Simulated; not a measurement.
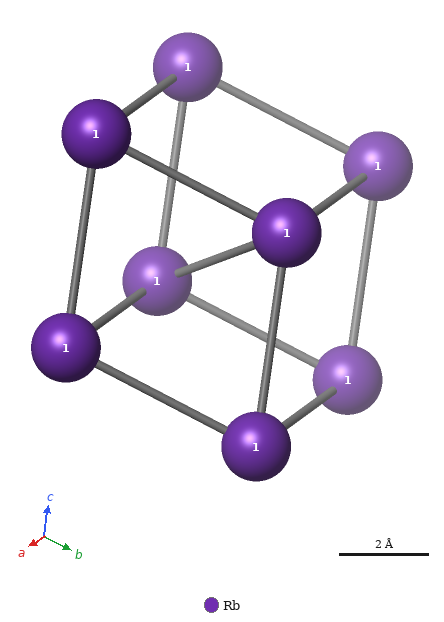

Fig. 1: The structure (ball-and-stick view of the cell of the calculation, seen slightly off an axis; atoms are numbered from 1 in the order of the input). Near neighbours in the crystal (not all of them lie inside the picture): Rb has 8 Rb at 4.90 Å.

## Single-point calculation, with input and output: Rb

Rb (1 atom in the cell), computed with DFT, PBE, all-electron PAW with datasets made for the crystal, scalar-relativistic, no spin polarisation.

It belongs to a series of runs on one base structure; here: crystal datasets. Figures and captions count atoms from 1; the log counts them from 0 in places.

Log:
```
hamiltonian.pseudopotentials.datasets: crystal makes datasets for this crystal and solves the spheres of its atoms anew in each pass: cutoff 180.0 eV, the density's 720.0 eV; recipe 0435560b1050.33, for an error of 0.50 meV an atom under PBE, 0.5 meV for the cell; an energy difference from a run of another recipe may be off by several times the error for the cell, under r2SCAN by more, where some 0.1 meV an atom stays at smaller errors; Rb in spheres of 1.376 Å, 9 of its electrons in bands
Engine: dft, aarch64-unknown-linux-gnu
Pseudopotentials: kind: all_electron
Pseudopotential: Rb, paw, valence charge 9, recommended cutoff 180 eV (normal), crystal/all_electron/pbe/scalar/gaussian/Rb, Koelling and Harmon's equation, gaussian nucleus
Functional definition: PBE
  parameter kappa = 0.804
  parameter beta = 0.06672455060314922
  exchange = pbe_x(kappa = kappa, mu = beta*pi^2/3)
  correlation = pbe_c(beta = beta)
Crystal: 1 atoms, lattice volume = 90.831 Å³
Basis set: ecut = 180 eV, 531 PW (Γ), exchange–correlation on 48×48×48 points (8 copies of the dense FFT grid, shifted against one another)
Bands: 9, of which v1, the nominal top of the filled ones, is band 5 counted from 1 (4 counted from 0)
Symmetry: 48 space group operations
Space group: Im-3m (ITA 229), of the structure as read, at distance tolerance 4.5e-5 Å
k-points: 84 of 2197
Non-local potential: Rb, projectors of the file, l = 0: 2, l = 1: 2, l = 2: 2
PAW form: soft (Blöchl's): semilocal exchange-correlation on the pseudo side does not see the compensation charge
PAW one-centre angular grid: Rb, 110 points (default); XC on its mesh's 1897 points in the sphere
Initial density: superposition of atomic densities (neutral atoms: chi_scale 0, normalization atom)
Initial wavefunctions: pseudopotential atomic-orbital guess
Functional: x = pbe(κ = 0.804, μ = 0.2195149727645171), c = pbe(β = 0.06672455060314922)
iter 1 solved again at ethr=2.35e-4 eV; its pass at ethr=1.00e-1 eV (dr2=2.11e-2 eV) is discarded
SCF iter   1: F=—  HF=-81122.620983 eV  |F-HF|=—  |Δ(HF+E_count)|=         —  Δρ=3.04e-3  dr2=2.15e-2  ethr=2.35e-4  ⟨swp⟩=7.3  Hψ=6080  notcnv=1
preconditioner: auto → Kerker (q_TF=auto, 1.856 Å⁻¹)  [metal: Δε(μ)=0.027 eV  Ē_g=3.583 eV  σ=0.050 eV  W_gap=0.13  n_scr=12 (ndim 8)  ℏωp=3.9 eV  f_vac=0.000  D(μ)=0.90/eV (n_scr^D=0)]
SCF iter   2: F=—  HF=-81122.617727 eV  |F-HF|=—  |Δ(HF+E_count)|=   3.26e-3  Δρ=1.77e-3  dr2=9.82e-3  ethr=2.35e-4  ⟨swp⟩=2.1  Hψ=1279  notcnv=0
SCF iter   3: F=—  HF=-81122.616746 eV  |F-HF|=—  |Δ(HF+E_count)|=   9.81e-4  Δρ=1.24e-3  dr2=5.00e-3  ethr=1.09e-4  ⟨swp⟩=2.0  Hψ=1329  notcnv=0
SCF iter   4: F=—  HF=-81122.616731 eV  |F-HF|=—  |Δ(HF+E_count)|=   1.50e-5  Δρ=5.47e-4  dr2=6.02e-4  ethr=5.56e-5  ⟨swp⟩=2.9  Hψ=2138  notcnv=0
iter 5 solved again at ethr=2.15e-7 eV; its pass at ethr=6.68e-6 eV (dr2=1.94e-5 eV) is discarded
SCF iter   5: F=—  HF=-81122.616862 eV  |F-HF|=—  |Δ(HF+E_count)|=   1.31e-4  Δρ=1.36e-4  dr2=1.85e-5  ethr=2.15e-7  ⟨swp⟩=3.0  Hψ=2499  notcnv=0
SCF iter   6: F=—  HF=-81122.616870 eV  |F-HF|=—  |Δ(HF+E_count)|=   7.92e-6  Δρ=3.56e-5  dr2=1.66e-6  ethr=2.06e-7  ⟨swp⟩=2.0  Hψ=1169  notcnv=0
SCF iter   7: F=—  HF=-81122.616872 eV  |F-HF|=—  |Δ(HF+E_count)|=   2.03e-6  Δρ=6.71e-6  dr2=7.32e-8  ethr=1.85e-8  ⟨swp⟩=2.7  Hψ=1213  notcnv=0
SCF iter   8: F=-81122.616872 eV  HF=-81122.616872 eV  |F-HF|=3.70e-9  |Δ(HF+E_count)|=   1.18e-7  Δρ=1.57e-6  dr2=2.86e-9  ethr=8.14e-10  ⟨swp⟩=3.2  Hψ=1389  notcnv=0
SCF 1 converged in 8 iterations: F = -81122.616872 eV  dr2 = 2.86e-9
  Residual-converged pass: ⟨swp⟩=3.5  Hψ=1469  notcnv=0  max |occ|·‖R‖ = 3.6e-6 eV (tolerance 3.7e-6 eV)  dr2=2.87e-9  dr2_onsite=5.20e-10  max |Δocc| = 2.5e-9
  greatest PAW one-centre occupation: 0.972 electrons in one spin orbital (limit 2), on the Rb atom at site 0 (counted from 0), in its partial waves of l = 0
```

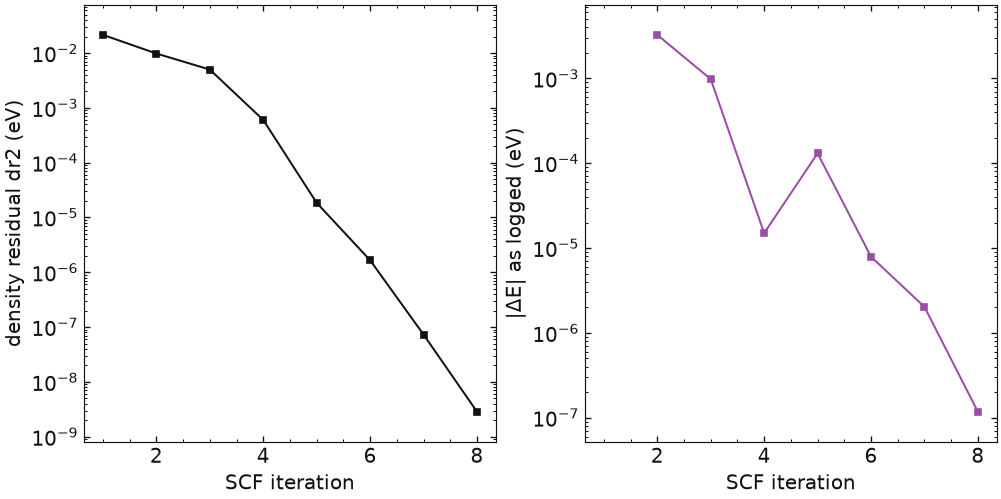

Fig. 2: Convergence of the self-consistent field: density residual dr2 and size of the energy change against the SCF iteration. The residual falls at every step.

```
SCF converged after 8 iterations
Free energy (F): -81122.616872 eV
Harris-Foulkes:  -81122.616872 eV  (|F-HF|=3.70e-9)
Internal energy: -81122.609386 eV  (E = F + TS)
E sigma→0 (E₀):  -81122.613129 eV
Entropy (-TS):   -0.007486 eV (-7.486 meV/atom)
Past the cutoff: the bands carry plane waves up to 1.75 times it, of which those up to 1.5 times it add -0.000435 eV an atom, each by itself; the spheres take 0.000509 eV an atom off the energy for waves past 1.75 times it
By the cutoff:   a pressure is off by up to 0.005 GPa (1.2 times the spheres' own share and the shells' term, over an atom's volume, and 0.004 GPa: a bound that held against runs at twice the plane waves)
Past the cutoffs: a stress includes 0.0008 GPa for waves and charges beyond them, in addition to the slope of what the spheres take
In the spheres:  the bands' charges fall short by 1.4e-6 e at most (sound up to 1e-3)
Fermi energy:    2.563726 eV
--- Per-component energies (eV) ---
  E_band       = -113.495543
  E_kinetic    = 135.317892
  E_local      = -523.223510  (includes V_loc(G=0)·N_el)
  E_nonlocal   = 45.085960
  E_hartree    = 217.759042
  E_xc         = -78.096670
  E_vxc        = -100.847948  (∫ρ·V_xc dr)
  E_paw        = -81398.084993  (= ΣΔE_a)
  E_vpaw       = -958.718906  (= ΣTr[D̂ρ^β])
  E_ewald      = -374.739239
  E_smearing   = -0.007486  (= −TS)
  E_closure    = 853.372134  (closes the sum)
  Σ components = -81122.616872   (vs F -81122.616872, Δ=0.00e0)
  The terms above E_closure are by the made datasets' own strengths, without shells solved beside the bands.
--- Forces (eV/Å), atoms counted from 1 ---
  atom   1  Rb     0.00000000    -0.00000000     0.00000000
  max |Σ_I F_I| component: 3.60e-33 eV/Å
--- Stress (GPa, compression-positive) ---
        0.005829       0.000000       0.000000
        0.000000       0.005829      -0.000000
       -0.000000       0.000000       0.005829
  P = ⅓ Tr σ = 0.0058 GPa (0.058 kbar)
--- Band table (eV; the first three rows and the last of 84) ---
  k-point 0: bands = ["-26.3532", "-10.3952", "-10.3952", "-10.3952", "0.5731", "6.2271", "6.2271"]
  k-point 1: bands = ["-26.3529", "-10.4009", "-10.3971", "-10.3952", "0.6432", "6.1217", "6.1262"]
  k-point 2: bands = ["-26.3523", "-10.4165", "-10.4022", "-10.3952", "0.8499", "5.7246", "5.8900"]
  k-point 83: bands = ["-26.3457", "-10.4641", "-10.4632", "-10.4632", "3.7593", "3.8296", "5.7132"]
```

This output came from the following input.

Input file:
```yaml
crystal:
  lattice:
    - [-2.8317673626, 2.8317673626, 2.8317673626]
    - [2.8317673626, -2.8317673626, 2.8317673626]
    - [2.8317673626, 2.8317673626, -2.8317673626]
  atoms:
    - { symbol: Rb, position: [0.0, 0.0, 0.0] }
kpoints:
  mp_grid: { grid: [13, 13, 13] }
scf:
  occupations: { method: fermi_dirac, width: 0.05 }
hamiltonian:
  xc: pbe
  pseudopotentials: { kind: all_electron, datasets: crystal }
output:
  forces: true
  stress: true
  eigenvalues: true
```

Launch command:
```bash
dft run input.yaml --threads 1 --pin off --max-ram 3072MiB --backend cpu --events-out ev --progress --plain --runs-dir out
```

Key numbers:

| quantity | value |
| --- | --- |
| outcome | converged |
| space group (tolerance 0.01 Å) | Im-3m (229) |
| electrons in bands (core shells apart) | 9 |
| free energy | −81122.6169 eV |
| Fermi energy | 2.564 eV |
| pressure | 0.01 GPa |
| largest force (length of the vector) | under 0.001 eV/Å |
| hardware | 1 thread of Arm Neoverse V1, 24 GiB of memory available, shared host |
| wall time | 5.8 s |
| peak memory | 0.34 GiB |
